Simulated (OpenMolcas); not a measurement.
**BSiH5O− (SMILES [BH2-]O[SiH3]): levels of theory compared**

Wanted: a comparison of 6 runs (UHF/STO-3G, UHF/3-21G, UB3LYP/6-31G*, UBLYP/6-31+G*, UPBE0/def2-SVP, ROMP2/6-311G**) of BSiH5O−. 

The calculation is run with OpenMolcas 26.06.

1 further run of the same task is left out (set aside as unsound or not needed).

## 1. The structure to begin with

BSiH5O− has 8 atoms, charge -1, and is taken as a doublet. As SMILES, `[BH2-]O[SiH3]`. Geometry: relaxed at GFN2-xTB.

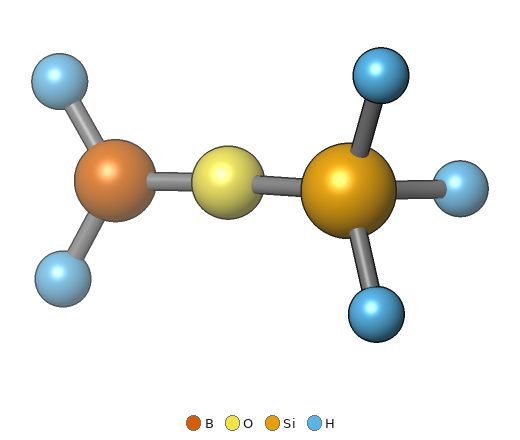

The structure, seen from a chosen angle (boron orange, oxygen yellow, silicon amber, hydrogen blue).

## 2. Energy and forces at UHF/STO-3G (run 1)

Input file calc.inp:

```
* BH5OSi Hartree-Fock
>>> EXPORT MOLCAS_PRINT=2

&GATEWAY
 BasLib=$CurrDir
 Coord
 8
 angstrom
 B       -0.215950       1.005800      -1.355720
 O       -0.107400       0.208020      -0.271140
 Si       0.243930      -0.764680       0.931390
 H       -0.694960       0.572570      -2.373600
 H        0.316150       2.087710      -1.363460
 H       -0.992070      -0.493660       1.899930
 H        0.083830      -2.226560       0.694170
 H        1.366470      -0.389200       1.838420
 Basis=STO-3G
 Group=NoSym

&SEWARD

&SCF
 UHF
 Charge=-1
 Spin=2
 Thresholds=1e-10 1e-07 1e-07 1e-05
 PrOrbitals=1 1

&ALASKA
```

The basis set STO-3G is read from a file made from the Basis Set Exchange's data (not shown).

Started as:

```bash
$ export MOLCAS_MEM=1860
$ pymolcas calc.inp > calc.log
```

Standard output:

```text
--- Start Module: gateway ---
[...]
--- Stop Module: gateway /rc=_RC_ALL_IS_WELL_ ---
[...]
      Basis functions           24
[...]
--- Start Module: scf ---
[...]
       Convergence after  21 Iterations
[...]
::    Total SCF energy                               -386.4939661741
[...]
      Total spin, S                                     0.5073089950
[...]
      Total electronic charge=   33.000000
      Total            charge=   -1.000000
[...]
      Dipole Moment (debye):
      Origin of the operator (angstrom)=    0.0468   -0.1241    0.1249
                   X=  2.0317E+00               Y= -4.4626E+00               Z=  4.7571E+00           Total=  6.8317E+00
      Center of Charge (angstrom)
[...]
 *              Molecular gradients               *
 **************************************************
  Irreducible representation: a
 ------------------------------------------------------------------------------------------
                              X                       Y                       Z
 ------------------------------------------------------------------------------------------
  B1                1.02030027512946E-02   -5.61215151255787E-02    7.18623460215699E-02
  O2               -9.03599641480524E-03    5.40670655746069E-02   -6.85009563771048E-02
  SI3               6.29770224047599E-02   -2.30654698564834E-02   -3.71598389630741E-02
  H4               -1.37580390349412E-02   -4.23879975565855E-03   -1.45327645154998E-02
  H5                2.78554010493726E-03    2.01001110685080E-02    1.82122994442668E-03
  H6               -4.87436540168935E-02    1.68364807820683E-02    2.89124580035893E-02
  H7               -1.63940245738370E-02   -2.42797748151329E-02   -4.15411381164632E-03
  H8                1.19661487794893E-02    1.67019021276236E-02    2.17516396977566E-02
[...]
```

It took 3.6 s on 1 thread of Arm Neoverse N1, shared host; peak memory 0.37 GiB.

## 3. Energy and gradient at UHF/3-21G (run 2)

Input file input.xyz:

```xyz
8

B     -0.215950     1.005800    -1.355720
O     -0.107400     0.208020    -0.271140
Si     0.243930    -0.764680     0.931390
H     -0.694960     0.572570    -2.373600
H      0.316150     2.087710    -1.363460
H     -0.992070    -0.493660     1.899930
H      0.083830    -2.226560     0.694170
H      1.366470    -0.389200     1.838420
```

Input file run.input:

```
&gateway
baslib
$CurrDir
coord
input.xyz
basis
3-21G
group
NoSym
&seward
&scf
uhf
charge
-1
spin
2
thresholds
1e-10 1e-07 1e-07 1e-05
prorbitals
1 2
&alaska
```

The basis set 3-21G is read from a file made from the Basis Set Exchange's data (not shown).

Started as:

```bash
$ export MOLCAS_MEM=1860
$ pymolcas run.input > run.log
```

Standard output:

```text
--- Start Module: gateway ---
[...]
--- Stop Module: gateway /rc=_RC_ALL_IS_WELL_ ---
[...]
      Basis functions           41
[...]
--- Start Module: scf ---
[...]
       Convergence after  22 Iterations
[...]
::    Total SCF energy                               -389.2421354296
[...]
      Total spin, S                                     0.5060333581
[...]
      Total electronic charge=   33.000000
      Total            charge=   -1.000000
[...]
      Dipole Moment (debye):
      Origin of the operator (angstrom)=    0.0468   -0.1241    0.1249
                   X=  2.2674E+00               Y= -4.4849E+00               Z=  4.5787E+00           Total=  6.7985E+00
      Center of Charge (angstrom)
[...]
 *              Molecular gradients               *
 **************************************************
  Irreducible representation: a
 ------------------------------------------------------------------------------------------
                              X                       Y                       Z
 ------------------------------------------------------------------------------------------
  B1                1.77478171813317E-02   -6.01152523759301E-02    7.25094251557596E-02
  O2               -2.07031931968515E-02    4.72493144378037E-02   -4.75606136173701E-02
  SI3               4.75431038958298E-02   -1.02383449110599E-02   -3.71906569079243E-02
  H4               -3.72331122623359E-04    4.35175600723781E-03    6.76913831682091E-03
  H5               -6.45424270116191E-03   -4.79640417515403E-03    5.60391034636565E-04
  H6               -1.63152568319846E-02    1.07042140635879E-02    1.47849929757582E-03
  H7               -1.10192589781675E-02    5.96696137680786E-03    1.07137541701247E-03
  H8               -1.04266382463511E-02    6.87775557669934E-03    2.36244130344554E-03
[...]
```

Run time: 3.9 s. Hardware: 1 thread of Arm Neoverse N1, shared host; peak memory 0.37 GiB.

Runs 3 to 5 aren't shown in full; the table further down has their settings and results.

## 4. A single-point energy at ROMP2/6-311G(d,p) (run 6)

Input file calc.inp:

```
&GATEWAY
 BasLib = $CurrDir
 Coord
 8
 bohr
 B     -0.40808636     1.90068654    -2.56193950
 O     -0.20295659     0.39310083    -0.51238034
 Si     0.46096089    -1.44503577     1.76007202
 H     -1.31328407     1.08200049    -4.48545393
 H      0.59743691     3.94520013    -2.57656598
 H     -1.87474060    -0.93288220     3.59034736
 H      0.15841574    -4.20758860     1.31179118
 H      2.58225406    -0.73548141     3.47411030
 Basis = 6-311Gss
 Group = NoSym

&SEWARD

&SCF
 UHF
 Charge = -1
 Spin = 2
 Thresholds = 1e-10 1e-07 1e-07 1e-05
 PrOrbitals = 0

&RASSCF
 FileOrb = $Project.UnaOrb
 Spin = 2
 Nactel = 1 0 0
 Inactive = 16
 Ras2 = 1
 OutOrbitals = Canonical
 OrbListing = Nothing

&CASPT2
 IPEA = 0.0
 Frozen = 7
```

The basis set 6-311G** is read from a file made from the Basis Set Exchange's data (not shown).

Started as:

```bash
$ export MOLCAS_MEM=1860
$ pymolcas calc.inp > calc.log
```

Standard output:

```text
--- Start Module: gateway ---
[...]
--- Stop Module: gateway /rc=_RC_ALL_IS_WELL_ ---
[...]
      Basis functions           92
[...]
       Convergence after  23 Iterations
[...]
::    Total SCF energy                               -391.3940281336
[...]
      Total spin, S                                     0.5050455274
[...]
--- Start Module: rasscf ---
[...]
      Number of active orbitals                  1
[...]
      Spin quantum number                      0.5
[...]
      Active orbitals                            1
[...]
      Number of CSFs                             1
[...]
      Number of root(s) required                 1
[...]
      Convergence after 11 iterations
[...]
      printout of CI-coefficients larger than  0.05 for root  1
      energy=    -391.391172
      conf/sym  1     Coeff  Weight
             1  u   1.00000 1.00000
      Natural orbitals and occupation numbers for root  1
      sym 1:   1.000000
      ************************************************************************************************************************
      *                                                    Final results                                                     *
[...]
::    RASSCF root number  1 Total energy:   -391.39117160
[...]
      Total electronic charge=   33.000000
      Total            charge=   -1.000000
[...]
      Dipole Moment (debye):
      Origin of the operator (angstrom)=    0.0468   -0.1241    0.1249
                   X=  2.3797E+00               Y= -4.8380E+00               Z=  4.9793E+00           Total=  7.3391E+00
      Center of Charge (angstrom)
[...]
--- Stop Module: rasscf /rc=_RC_ALL_IS_WELL_ ---
[...]
--- Start Module: caspt2 ---
[...]
      E2 (Variational):          -0.4137475210
      Total energy:            -391.8049191164
[...]
      Reference weight:           0.87893
[...]
::    CASPT2 Root  1     Total energy:   -391.80491912
[...]
```

Wall time 23 s (1 thread of Arm Neoverse N1, shared host); peak memory 0.51 GiB.

## 5. All runs side by side

| run | level | Cartesian functions | integration grid | energy (Eh) | HOMO energy (eV) | LUMO energy (eV) | ⟨S²⟩ | wall time |
| --- | --- | --- | --- | --- | --- | --- | --- | --- |
| 1 | UHF/STO-3G | no | – | -386.493966 | 5.69 | 16.60 | 0.765 | 3.6 s |
| 2 | UHF/3-21G | no | – | -389.242135 | 1.74 | 8.69 | 0.762 | 3.9 s |
| 3 | UB3LYP/6-31G* (Cartesian functions) | yes | UltraFine | -392.566001 | 3.51 | 5.21 | 0.755 | 65 s |
| 4 | UBLYP/6-31+G* (spherical functions) | no | UltraFine | -392.527834 | 2.43 | 2.66 | 0.751 | 92 s |
| 5 | UPBE0/def2-SVP | no | UltraFine | -392.150917 | 2.92 | 5.27 | 0.756 | 67 s |
| 6 | ROMP2/6-311G** | no | – | -391.804919 | – | – | – | 23 s |

## 6. What came out

| quantity | value |
| --- | --- |
| run 6: total energy | -391.80492 Eh |

In words: Totals of different functionals can't be ranked against each other. In runs 1, 2, 3, 4, 5 the HOMO lies above zero, so the outermost electron may be held by the basis alone. In run 1 the basis is minimal, so the values are rough. All runs together took 4.2 min, the longest 92 s.
